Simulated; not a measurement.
LiV

The calculation's input:

```
crystal:
  lattice:
    - [4.4964312011, 0.0, 0.0]
    - [-2.2482156005, 3.8940236465, 0.0]
    - [0.0, 0.0, 5.22084527]
  atoms:
    - { symbol: Li, position: [0.3333333333, 0.6666666667, 0.75], spin: 0.23 }
    - { symbol: Li, position: [0.6666666667, 0.3333333333, 0.25], spin: 0.23 }
    - { symbol: V, position: [0.3333333333, 0.6666666667, 0.25], spin: 3.13 }
    - { symbol: V, position: [0.6666666667, 0.3333333333, 0.75], spin: 3.13 }
basis:
  ecutwfc: 420
kpoints:
  mp_grid: { grid: [12, 12, 10] }
hamiltonian:
  xc: pbe
scf:
  occupations: { method: gaussian, width: 0.1 }
output:
  forces: true
  stress: true
  eigenvalues: true
  populations: true
  write_density: true
  write_potential: true
  elf: true
  volumetric_format: npy
magnetization:
  spin_polarized: true
relax:
  adjacent_minimum: "off"
  f_tol: 0.01
  max_steps: 80
  cell: { stress_tol: 0.05 }
```

Launched as:

```sh
dft run input.yaml --threads 1 --pin off --max-ram 2560MiB --backend cpu --events-out ev --progress --plain --runs-dir out
```

Below, planes, directions and counts refer to the conventional cell (a = 4.50 Å, b = 4.50 Å, c = 5.22 Å, α = 90.00°, β = 90.00°, γ = 120.00°).

The fields are those of the relaxed geometry.

Space group P6₃/mmc; started from the wurtzite_186 prototype, which need not be the ambient phase; the SCF solution may not be the lowest one; the program warned that another magnetic order may lie lower; spin-polarised.

Computed with DFT PBE, scalar-relativistic, plane waves, PAW.

**Predict the valence pseudo-density, electron localisation function and spin density between the atoms.**

Li–V (2.61 Å): ρ is about 0.16 e/Å³ halfway; the ELF is about 0.30 at the midpoint.
The largest spin moments sit on V: +2.9 μB (×2) in one cell of 4 atoms, with smaller moments on Li (up to +0.21 μB): parallel main moments (a ferromagnetic arrangement) in this solution. The cell of the calculation (4 atoms) carries 8.2 μB of net spin moment.

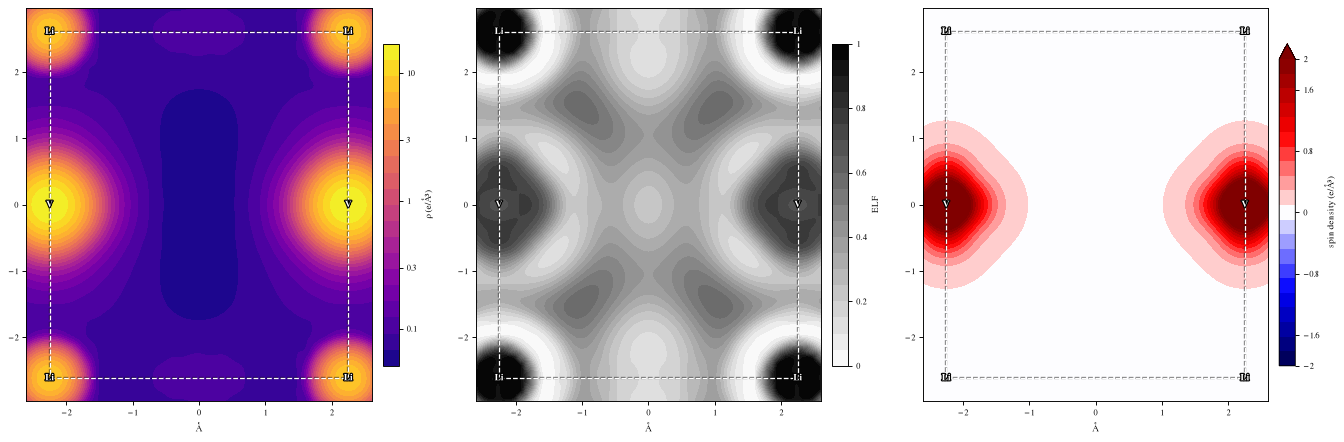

Computed valence pseudo-density, electron localisation function and spin density on the (010) plane of the conventional cell, in this order. 

In a PAW calculation such maps are meaningful between the atoms, not at the nuclei.

The PBE cell relaxation behind this (4 atoms in its input) took 84 s of wall time on one thread of Intel Xeon Platinum 8375C (Ice Lake), with a peak memory of 0.7 GiB. The host was shared, so the time is rough. The program was a development build.
